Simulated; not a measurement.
**Simulated STM of Pd(332)**

Aim: Tersoff-Hamann images and vacuum spectra of Pd(332).

Main program and level: unnamed code; plane-wave DFT, PBE, built-in PAW, in the first sound run; inputs show where later runs differ.

### Step 1. Set-up

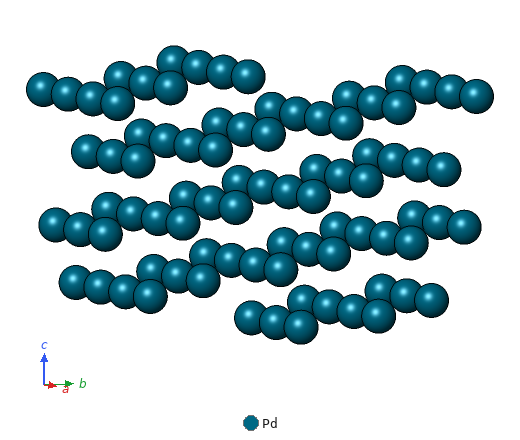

The cell as given, from the side, with the c axis up (palladium blue). 3×1×1 cells are drawn. Some periodic images of atoms are drawn too.

The cell holds 22 atoms: 22 Pd. Its edges and angles: a = 2.751 Å, b = 12.902 Å, c = 25.708 Å, α = 90.0°, β = 90.0°, γ = 90.0°. Vacuum lies along c.

### Step 2. Relaxation

The structure is relaxed first, because levels and dipoles at a surface follow the positions of the outer atoms.

input.yaml

```yaml
crystal:
  lattice:
    - [2.75064538, 0.0, 0.0]
    - [0.0, 12.90167043, 0.0]
    - [0.0, 0.0, 25.7081832595]
  atoms:
    - { symbol: Pd, position: [0.5, 0.54545455, 0.3306340209] }
    - { symbol: Pd, position: [0.0, 0.72727273, 0.3467641141] }
    - { symbol: Pd, position: [0.5, 0.90909091, 0.3628942074] }
    - { symbol: Pd, position: [0.0, 0.09090909, 0.3790243006] }
    - { symbol: Pd, position: [0.5, 0.27272727, 0.3951543939] }
    - { symbol: Pd, position: [0.0, 0.45454545, 0.4112844871] }
    - { symbol: Pd, position: [0.5, 0.63636364, 0.4274145804] }
    - { symbol: Pd, position: [0.0, 0.81818182, 0.4435446736] }
    - { symbol: Pd, position: [0.5, 0.0, 0.4596747669] }
    - { symbol: Pd, position: [0.0, 0.18181818, 0.4758048601] }
    - { symbol: Pd, position: [0.5, 0.36363636, 0.4919349534] }
    - { symbol: Pd, position: [0.0, 0.54545455, 0.5080650466] }
    - { symbol: Pd, position: [0.5, 0.72727273, 0.5241951399] }
    - { symbol: Pd, position: [0.0, 0.90909091, 0.5403252331] }
    - { symbol: Pd, position: [0.5, 0.09090909, 0.5564553264] }
    - { symbol: Pd, position: [0.0, 0.27272727, 0.5725854196] }
    - { symbol: Pd, position: [0.5, 0.45454545, 0.5887155129] }
    - { symbol: Pd, position: [0.0, 0.63636364, 0.6048456061] }
    - { symbol: Pd, position: [0.5, 0.81818182, 0.6209756994] }
    - { symbol: Pd, position: [0.0, 0.0, 0.6371057926] }
    - { symbol: Pd, position: [0.5, 0.18181818, 0.6532358859] }
    - { symbol: Pd, position: [0.0, 0.36363636, 0.6693659791] }
kpoints:
  mp_grid: { grid: [10, 3, 1] }
hamiltonian:
  xc: pbe
scf:
  occupations: { method: fermi_dirac, width: 0.1 }
  convergence: { dr2_threshold: 1.0e-08 }
efield:
  axis: 3
  dipole_correction: true
  ramp_position: 0.97
  ramp_width: 0.06
relax:
  f_tol: 0.015
  max_steps: 90
  constraints: [{ sites: [0, 1, 2, 3, 4, 5, 6] }]
output:
  write_potential: true
  write_density: true
  volumetric_format: npy
```

Launch:

```
$ dft run input.yaml --threads 4 --pin off --max-ram 12288MiB --backend cpu --events-out ev --progress --plain --runs-dir out
```

Numbers of over 12 decimals in the logs are rounded to 6 here.

The program printed:

```text
Engine: dft, x86_64-unknown-linux-gnu
Pseudopotentials: kind: paw
Pseudopotential: Pd, paw, valence charge 18, recommended cutoff 420 eV (normal), Pd.paw
Functional definition: PBE
  parameter kappa = 0.804
  parameter beta = 0.066725
  exchange = pbe_x(kappa = kappa, mu = beta*pi^2/3)
  correlation = pbe_c(beta = beta)
Crystal: 22 atoms, lattice volume = 912.330 Å³
Basis set: ecut = 420 eV, 17915 PW (Γ), exchange–correlation on 40×180×360 points (8 copies of the dense FFT grid, shifted against one another)
Bands: 238, of which v1, the nominal top of the filled ones, is band 198 counted from 1 (197 counted from 0)
Symmetry: 2 space group operations
k-points: 12 of 30 (time reversal used)
Non-local potential: Pd, projectors of the file, l = 0: 2, l = 1: 2, l = 2: 2, l = 3: 1
PAW form: soft (Blöchl's): semilocal exchange-correlation on the pseudo side does not see the compensation charge
PAW one-centre angular grid: Pd, 590 points (default); XC on 64 Gauss nodes
Initial density: superposition of atomic densities (neutral atoms: chi_scale 0, normalization atom), corrected by the library's trained network
Initial wavefunctions: pseudopotential atomic-orbital guess
Functional: x = pbe(κ = 0.804, μ = 0.219515), c = pbe(β = 0.066725)
SCF iter   1: F=—  HF=-153396.998900 eV  |F-HF|=—  |Δ(HF+E_count)|=         —  Δρ=9.61e-3  dr2=5.95e0  ethr=1.77e-3  p=0.000 e·Å  D=2.84e-10 V/Å  ΔV_dip=-0.00 eV  dr2_dipole=5.82e-8  V_vac-E_F(+/−)=4.78/4.78 eV  ⟨swp⟩=7.5  Hψ=12084  notcnv=0  defer=158
efield: sawtooth ramp at fractional position 0.9700 (set: `efield.ramp_position`, or a place that a band, a saddle search or an elastic batch's reference lends), width 0.0600; the density the first Hamiltonian is built on has a dipole p = 0.000 e·Å; the dipole correction subtracts the counter field D = 2.84e-10 V/Å, which shifts the + side's vacuum level by -0.00 eV against the − side's; the planar-averaged density in the ramp window peaks in size at 6.4e-6 e/Å³
preconditioner: auto → LDOS  [metal: Δε(μ)=0.002 eV  Ē_g=6.901 eV  σ=0.100 eV  W_gap=0.00  n_scr=164 (ndim 8)  ℏωp=18.2 eV  f_vac=0.596  D(μ)=44.24/eV (n_scr^D=406)  β→1.0]
SCF iter   2: F=—  HF=-153396.901250 eV  |F-HF|=—  |Δ(HF+E_count)|=   9.76e-2  Δρ=6.39e-3  dr2=5.67e-1  ethr=1.50e-3  p=0.000 e·Å  D=6.17e-6 V/Å  ΔV_dip=-0.00 eV  dr2_dipole=4.73e-8  V_vac-E_F(+/−)=5.08/5.08 eV  ⟨swp⟩=2.0  Hψ=3400  notcnv=0  defer=257
SCF iter   3: F=—  HF=-153396.857725 eV  |F-HF|=—  |Δ(HF+E_count)|=   4.35e-2  Δρ=2.36e-3  dr2=3.68e-1  ethr=1.43e-4  p=-0.000 e·Å  D=-4.25e-6 V/Å  ΔV_dip=0.00 eV  dr2_dipole=2.01e-7  V_vac-E_F(+/−)=5.01/5.01 eV  ⟨swp⟩=2.0  Hψ=4101  notcnv=0  defer=258
SCF iter   4: F=—  HF=-153396.848883 eV  |F-HF|=—  |Δ(HF+E_count)|=   8.84e-3  Δρ=8.38e-4  dr2=1.27e-2  ethr=9.28e-5  p=0.000 e·Å  D=3.09e-6 V/Å  ΔV_dip=-0.00 eV  dr2_dipole=5.09e-8  V_vac-E_F(+/−)=5.07/5.07 eV  ⟨swp⟩=1.0  Hψ=2598  notcnv=0  defer=258
SCF iter   5: F=—  HF=-153396.850083 eV  |F-HF|=—  |Δ(HF+E_count)|=   1.20e-3  Δρ=3.05e-4  dr2=2.30e-3  ethr=3.20e-6  p=-0.000 e·Å  D=-2.97e-6 V/Å  ΔV_dip=0.00 eV  dr2_dipole=1.18e-8  V_vac-E_F(+/−)=5.07/5.07 eV  ⟨swp⟩=2.0  Hψ=3940  notcnv=0  defer=258
SCF iter   6: F=—  HF=-153396.850413 eV  |F-HF|=—  |Δ(HF+E_count)|=   3.30e-4  Δρ=1.08e-4  dr2=3.71e-4  ethr=5.82e-7  p=0.000 e·Å  D=1.67e-6 V/Å  ΔV_dip=-0.00 eV  dr2_dipole=1.75e-8  V_vac-E_F(+/−)=5.06/5.06 eV  ⟨swp⟩=1.2  Hψ=2621  notcnv=0  defer=258
SCF iter   7: F=—  HF=-153396.850431 eV  |F-HF|=—  |Δ(HF+E_count)|=   1.74e-5  Δρ=5.01e-5  dr2=5.59e-5  ethr=9.37e-8  p=-0.000 e·Å  D=-1.65e-7 V/Å  ΔV_dip=0.00 eV  dr2_dipole=2.26e-10  V_vac-E_F(+/−)=5.06/5.06 eV  ⟨swp⟩=1.6  Hψ=2730  notcnv=0  defer=258
SCF iter   8: F=—  HF=-153396.850582 eV  |F-HF|=—  |Δ(HF+E_count)|=   1.51e-4  Δρ=1.41e-5  dr2=4.13e-6  ethr=1.41e-8  p=0.000 e·Å  D=2.82e-8 V/Å  ΔV_dip=-0.00 eV  dr2_dipole=2.44e-10  V_vac-E_F(+/−)=5.07/5.07 eV  ⟨swp⟩=2.2  Hψ=3690  notcnv=0  defer=258
SCF iter   9: F=—  HF=-153396.850074 eV  |F-HF|=—  |Δ(HF+E_count)|=   5.08e-4  Δρ=1.04e-5  dr2=1.86e-6  ethr=1.04e-9  p=-0.000 e·Å  D=-3.99e-7 V/Å  ΔV_dip=0.00 eV  dr2_dipole=1.33e-11  V_vac-E_F(+/−)=5.07/5.07 eV  ⟨swp⟩=2.2  Hψ=4276  notcnv=0  defer=226
SCF iter  10: F=—  HF=-153396.850074 eV  |F-HF|=—  |Δ(HF+E_count)|=   2.05e-7  Δρ=4.11e-6  dr2=3.14e-7  ethr=4.71e-10  p=0.000 e·Å  D=1.45e-7 V/Å  ΔV_dip=-0.00 eV  dr2_dipole=6.30e-15  V_vac-E_F(+/−)=5.07/5.07 eV  ⟨swp⟩=2.1  Hψ=3948  notcnv=0  defer=226
SCF iter  11: F=—  HF=-153396.850074 eV  |F-HF|=—  |Δ(HF+E_count)|=   6.96e-8  Δρ=2.71e-6  dr2=1.18e-7  ethr=7.92e-11  p=-0.000 e·Å  D=-1.67e-7 V/Å  ΔV_dip=0.00 eV  dr2_dipole=2.88e-12  V_vac-E_F(+/−)=5.07/5.07 eV  ⟨swp⟩=2.1  Hψ=3983  notcnv=0  defer=226
SCF iter  12: F=—  HF=-153396.850074 eV  |F-HF|=—  |Δ(HF+E_count)|=   8.46e-8  Δρ=1.12e-6  dr2=3.67e-8  ethr=2.99e-11  p=0.000 e·Å  D=5.49e-8 V/Å  ΔV_dip=-0.00 eV  dr2_dipole=4.46e-12  V_vac-E_F(+/−)=5.07/5.07 eV  ⟨swp⟩=2.1  Hψ=3965  notcnv=0  defer=226
SCF iter  13: F=-153396.850074 eV  HF=-153396.850074 eV  |F-HF|=8.03e-9  |Δ(HF+E_count)|=   2.10e-8  Δρ=4.58e-7  dr2=4.90e-9  ethr=2.53e-12  p=-0.000 e·Å  D=-8.12e-10 V/Å  ΔV_dip=0.00 eV  dr2_dipole=1.12e-13  V_vac-E_F(+/−)=5.07/5.07 eV  ⟨swp⟩=7.0  Hψ=18752  notcnv=0
SCF 1 converged in 13 iterations: F = -153396.850074 eV  dr2 = 4.90e-9
  greatest PAW one-centre occupation: 0.999 electrons in one spin orbital (limit 2), on the Pd atom at site 21 (counted from 0), in its partial waves of l = 0
relax step   1: F+E_penalty+E_count = -153396.85007418 eV  Δ(F+E_penalty+E_count) = +0.000e0 eV  max|allowed force component| = 4.867e-1 eV/Å  Δτ_max = 0.0000 Å  (13 SCF iters, accepted)
Initial density: handed on by an earlier stage of this run
Initial wavefunctions: those handed on with the density
iter 1 solved again at ethr=4.83e-4 eV; its pass at ethr=3.10e-3 eV (dr2=1.91e0 eV) is discarded
SCF iter   1: F=—  HF=-153397.361423 eV  |F-HF|=—  |Δ(HF+E_count)|=         —  Δρ=1.33e-2  dr2=1.80e0  ethr=4.83e-4  p=0.000 e·Å  D=6.88e-8 V/Å  ΔV_dip=-0.00 eV  dr2_dipole=2.69e-1  V_vac-E_F(+/−)=5.08/5.08 eV  ⟨swp⟩=1.3  Hψ=10031  notcnv=0  defer=231
[...]
preconditioner: auto → LDOS  [metal: Δε(μ)=0.008 eV  Ē_g=6.916 eV  σ=0.100 eV  W_gap=0.02  n_scr=164 (ndim 8)  ℏωp=18.2 eV  f_vac=0.591  D(μ)=44.36/eV (n_scr^D=410)  β→1.0]
SCF iter   2: F=—  HF=-153397.016988 eV  |F-HF|=—  |Δ(HF+E_count)|=   5.03e-3  Δρ=8.49e-4  dr2=6.86e-3  ethr=6.01e-6  p=-0.004 e·Å  D=-8.39e-4 V/Å  ΔV_dip=0.02 eV  dr2_dipole=2.00e-5  V_vac-E_F(+/−)=5.10/5.08 eV  ⟨swp⟩=2.3  Hψ=5606  notcnv=0  defer=255
SCF iter   3: F=—  HF=-153397.014741 eV  |F-HF|=—  |Δ(HF+E_count)|=   2.25e-3  Δρ=2.71e-4  dr2=6.40e-4  ethr=1.73e-6  p=-0.003 e·Å  D=-6.65e-4 V/Å  ΔV_dip=0.02 eV  dr2_dipole=3.55e-7  V_vac-E_F(+/−)=5.09/5.08 eV  ⟨swp⟩=2.5  Hψ=4771  notcnv=0  defer=255
SCF iter   4: F=—  HF=-153397.014569 eV  |F-HF|=—  |Δ(HF+E_count)|=   1.72e-4  Δρ=5.92e-5  dr2=7.13e-5  ethr=1.62e-7  p=-0.004 e·Å  D=-7.69e-4 V/Å  ΔV_dip=0.02 eV  dr2_dipole=8.78e-7  V_vac-E_F(+/−)=5.10/5.08 eV  ⟨swp⟩=2.8  Hψ=5106  notcnv=0  defer=255
SCF iter   5: F=—  HF=-153397.014754 eV  |F-HF|=—  |Δ(HF+E_count)|=   1.85e-4  Δρ=2.63e-5  dr2=1.86e-5  ethr=1.80e-8  p=-0.004 e·Å  D=-7.56e-4 V/Å  ΔV_dip=0.02 eV  dr2_dipole=7.07e-7  V_vac-E_F(+/−)=5.10/5.08 eV  ⟨swp⟩=2.2  Hψ=3926  notcnv=0  defer=255
SCF iter   6: F=—  HF=-153397.014259 eV  |F-HF|=—  |Δ(HF+E_count)|=   4.95e-4  Δρ=1.36e-5  dr2=3.91e-6  ethr=4.70e-9  p=-0.004 e·Å  D=-7.61e-4 V/Å  ΔV_dip=0.02 eV  dr2_dipole=9.61e-8  V_vac-E_F(+/−)=5.10/5.08 eV  ⟨swp⟩=1.4  Hψ=2614  notcnv=0  defer=255
SCF iter   7: F=—  HF=-153397.014260 eV  |F-HF|=—  |Δ(HF+E_count)|=   7.95e-7  Δρ=5.46e-6  dr2=6.53e-7  ethr=9.87e-10  p=-0.004 e·Å  D=-7.63e-4 V/Å  ΔV_dip=0.02 eV  dr2_dipole=9.22e-9  V_vac-E_F(+/−)=5.10/5.08 eV  ⟨swp⟩=1.8  Hψ=3617  notcnv=0  defer=255
SCF iter   8: F=—  HF=-153397.014261 eV  |F-HF|=—  |Δ(HF+E_count)|=   3.04e-7  Δρ=1.79e-6  dr2=9.50e-8  ethr=1.65e-10  p=-0.004 e·Å  D=-7.63e-4 V/Å  ΔV_dip=0.02 eV  dr2_dipole=9.23e-9  V_vac-E_F(+/−)=5.10/5.08 eV  ⟨swp⟩=1.2  Hψ=2619  notcnv=0  defer=255
SCF iter   9: F=—  HF=-153397.014261 eV  |F-HF|=—  |Δ(HF+E_count)|=   6.43e-8  Δρ=9.24e-7  dr2=2.81e-8  ethr=2.40e-11  p=-0.004 e·Å  D=-7.62e-4 V/Å  ΔV_dip=0.02 eV  dr2_dipole=1.90e-9  V_vac-E_F(+/−)=5.10/5.08 eV  ⟨swp⟩=2.5  Hψ=3966  notcnv=0  defer=255
SCF iter  10: F=-153397.014261 eV  HF=-153397.014261 eV  |F-HF|=6.49e-9  |Δ(HF+E_count)|=   3.33e-8  Δρ=4.75e-7  dr2=4.84e-9  ethr=2.53e-12  p=-0.004 e·Å  D=-7.62e-4 V/Å  ΔV_dip=0.02 eV  dr2_dipole=6.74e-11  V_vac-E_F(+/−)=5.10/5.08 eV  ⟨swp⟩=8.4  Hψ=16733  notcnv=0
SCF 4 converged in 10 iterations: F = -153397.014261 eV  dr2 = 4.84e-9
relax step   4: F+E_penalty+E_count = -153397.01426061 eV  Δ(F+E_penalty+E_count) = -1.087e-3 eV  max|allowed force component| = 9.147e-3 eV/Å  Δτ_max = 0.0276 Å  (10 SCF iters, accepted)
NSCF: frozen V_eff on 12 k-points
the band table was solved once a step of the walk had ended and its energy, with any forces and stress, was formed, with the checks that follow a solve (12966 applications of the Hamiltonian). They found nothing against the state; the energy, forces and stress were not computed again (output.eigenvalues in the input reference)
SCF converged after 10 iterations
Free energy (F): -153397.014261 eV
Harris-Foulkes:  -153397.014261 eV  (|F-HF|=6.49e-9)
Internal energy: -153395.594789 eV  (E = F + TS)
E sigma→0 (E₀):  -153396.304525 eV
Entropy (-TS):   -1.419472 eV (-64.521 meV/atom)
Fermi energy:    3.763250 eV
Dipole field:    D = -0.000767 V/Å  (p = -0.003867 e·Å, saw-weighted, corrected)
Work function:   Φ+ = 5.0964 eV   Φ− = 5.0767 eV
Levels:          The Fermi level and band energies are counted from a zero that moves with the ramp; work functions are not
--- Per-component energies (eV) ---
  E_band       = -9255.596609
  E_kinetic    = 11293.134629
  E_local      = -736079.148754  (includes V_loc(G=0)·N_el)
  E_nonlocal   = 4785.787505
  E_hartree    = 361319.158590
  E_xc         = -3698.237328
  E_vxc        = -4637.762236  (∫ρ·V_xc dr)
  E_paw        = -82510.511146  (= ΣΔE_a)
  E_vpaw       = -7255.955591  (= ΣTr[D̂ρ^β])
  E_aug_tail   = 0.004871  (compensation charges beyond the density's cutoff)
  E_efield     = 0.000001  (sawtooth field / dipole correction)
  E_vefield    = 0.023108  (∫n·V_field dr)
  E_ewald      = 291494.216842
  E_smearing   = -1.419472  (= −TS)
  E_closure    = 0.000000  (closes the sum)
  Σ components = -153397.014261   (vs F -153397.014261, Δ=0.00e0)
--- Forces (eV/Å), atoms counted from 1 ---
  atom   1  Pd     0.00000000     0.04686037     0.11081113
  atom   2  Pd    -0.00000000     0.16841980    -0.18132727
  atom   3  Pd    -0.00000000    -0.00493269    -0.01847169
  atom   4  Pd     0.00000000     0.03890990    -0.00619337
  atom   5  Pd    -0.00000000    -0.01713861    -0.08902319
  atom   6  Pd    -0.00000000    -0.25087320    -0.21689359
  atom   7  Pd     0.00000000     0.00142540     0.39884134
  atom   8  Pd     0.00000000     0.00089788     0.00023371
  atom   9  Pd    -0.00000000     0.00021152     0.00117646
  atom  10  Pd    -0.00000000     0.00001787     0.00053189
  atom  11  Pd    -0.00000000     0.00085595     0.00208538
  atom  12  Pd     0.00000000     0.00061619    -0.00055897
  atom  13  Pd     0.00000000     0.00377084     0.00035259
  atom  14  Pd     0.00000000     0.00273982     0.00102419
  atom  15  Pd     0.00000000     0.00248426     0.00043584
  atom  16  Pd    -0.00000000    -0.00100361     0.00103154
  atom  17  Pd    -0.00000000    -0.00217174     0.00003094
  atom  18  Pd    -0.00000000    -0.00234326    -0.00209059
  atom  19  Pd    -0.00000000    -0.00213728    -0.00281833
  atom  20  Pd     0.00000000     0.00258859    -0.00055163
  atom  21  Pd     0.00000000     0.00165370    -0.00140052
  atom  22  Pd    -0.00000000     0.00914674     0.00276404
  max |Σ_I F_I| component: 1.01e-5 eV/Å
--- Band table (eV; the first three rows and the last of 12) ---
  k-point 0: bands = [... 194 lower, 3.5819, 3.6079, 3.6162, 3.6479, 3.6579, 3.6730, 3.6962, 3.7040, ... 36 higher]
  k-point 1: bands = [... 194 lower, 3.4903, 3.5207, 3.5460, 3.5631, 3.6768, 3.6877, 3.7044, 3.7225, ... 36 higher]
  k-point 2: bands = [... 194 lower, 3.4346, 3.4515, 3.4744, 3.5949, 3.5989, 3.6074, 3.6294, 3.6870, ... 36 higher]
  k-point 11: bands = [... 194 lower, 3.9652, 3.9652, 3.9727, 3.9817, 5.8148, 5.8213, 6.2043, 6.2085, ... 36 higher]
--- Relaxed structure (4 steps of the walk, 4 accepted, 0 SCFs on fresh bases) ---
  F+E_penalty+E_count = -153397.01426061 eV   max|allowed force component| = 9.147e-3 eV/Å
  atoms:
    - { symbol: Pd, position: [0.5, 0.54545455, 0.330634] }
    - { symbol: Pd, position: [0.0, 0.72727273, 0.3467641141] }
    - { symbol: Pd, position: [0.5, 0.909091, 0.362894] }
    - { symbol: Pd, position: [0.0, 0.09090909, 0.379024] }
    - { symbol: Pd, position: [0.5, 0.27272727, 0.395154] }
    - { symbol: Pd, position: [0.0, 0.454545, 0.411284] }
    - { symbol: Pd, position: [0.5, 0.636364, 0.427415] }
    - { symbol: Pd, position: [2.363119870747466e-18, 0.819237, 0.445822] }
    - { symbol: Pd, position: [0.5, 0.00230085, 0.462148] }
    - { symbol: Pd, position: [2.688894993389655e-18, 0.185350, 0.478396] }
    - { symbol: Pd, position: [0.5, 0.368653, 0.494032] }
    - { symbol: Pd, position: [3.93464690167871e-18, 0.549010, 0.511857] }
    - { symbol: Pd, position: [0.5, 0.729620, 0.527784] }
    - { symbol: Pd, position: [4.223620515619802e-18, 0.911632, 0.544396] }
    - { symbol: Pd, position: [0.5, 0.094638, 0.560378] }
    - { symbol: Pd, position: [3.457271653976905e-18, 0.279335, 0.575917] }
    - { symbol: Pd, position: [0.5, 0.464813, 0.595892] }
    - { symbol: Pd, position: [7.592506848681094e-18, 0.644216, 0.612163] }
    - { symbol: Pd, position: [0.5, 0.823486, 0.627860] }
    - { symbol: Pd, position: [6.8313932732872135e-18, 0.00352028, 0.643689] }
    - { symbol: Pd, position: [0.5, 0.183118, 0.658926] }
    - { symbol: Pd, position: [3.427020121424862e-18, 0.363927, 0.672669] }
```

The job ended after 4.5 min (4 threads of Intel Xeon Platinum 8488C (Sapphire Rapids), shared host; peak memory 4.6 GiB; 17 min of CPU time).

Relaxation path:

```tsv
step	energy less that of the first step (eV)	largest force component (eV/Å)
1	0.0000	0.4867
2	-0.1563	0.0852
3	-0.1631	0.0230
4	-0.1642	0.0091
```

The run keeps the 2 symmetry operations that it works with, so distortions that break them were not tested.

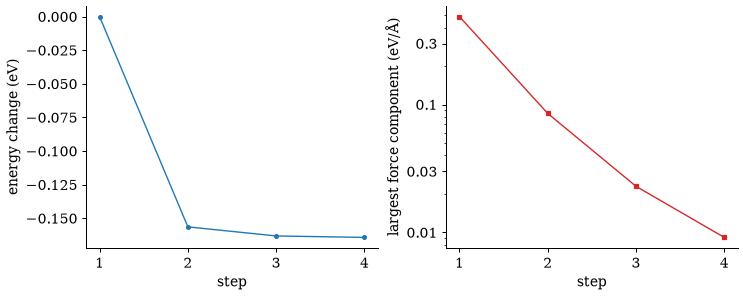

Energy and largest force along the relaxation.

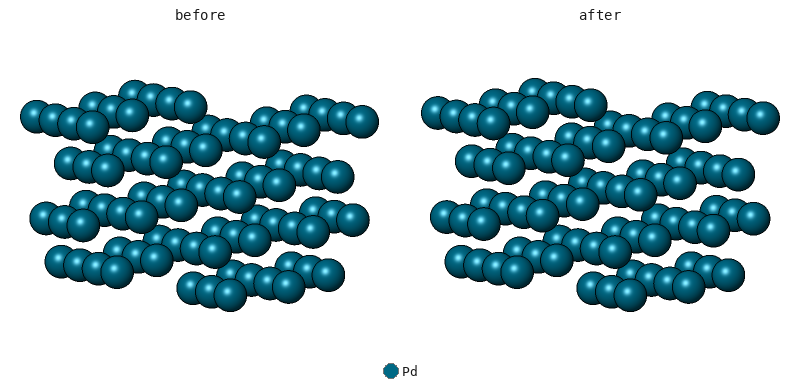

Before and after, at one scale.

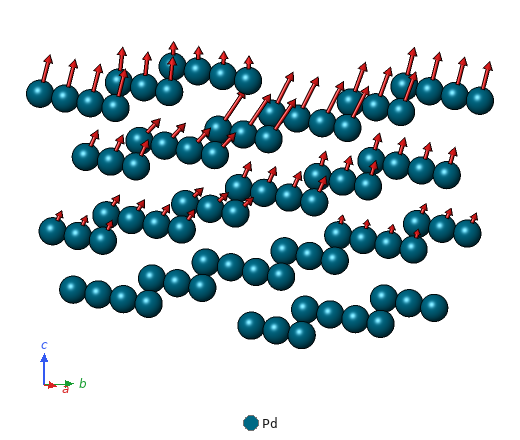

Displacements in the relaxation, exaggerated; the longest in the cell stands for 0.23 Å. 3×1×1 cells are drawn. Some periodic images of atoms are drawn too.

The atoms that moved most (Å):

```tsv
atom	dx	dy	dz	length
Pd17	0.000	0.132	0.184	0.227
Pd18	0.000	0.101	0.188	0.214
Pd19	0.000	0.068	0.177	0.190
Pd20	0.000	0.045	0.169	0.175
Pd21	0.000	0.017	0.146	0.147
Pd16	0.000	0.085	0.086	0.121
Pd15	0.000	0.048	0.101	0.112
Pd14	0.000	0.033	0.105	0.110
```

Numbers from this step:

- energy at zero smearing: -153396.3045 eV
- work function, upper face: 5.096 eV
- dipole along the normal: -0.003867 e·Å

The relaxation took 4 steps and lowered the energy by 0.16 eV; the largest force on the free atoms ends at 0.0091 eV/Å.

The work function of the upper face is 5.10 eV.

(Part 1 of 3 ends here.)

[Logs are printed without paths, hosts, clocks, repeated set-up lines and the standing remarks that a program may print on its own settings, such as how far it seeks lower states.]

[Hosts, paths, dates, database ids (printed as entryN), source tags and the programs' standing remarks are cut or masked in the printed files.]
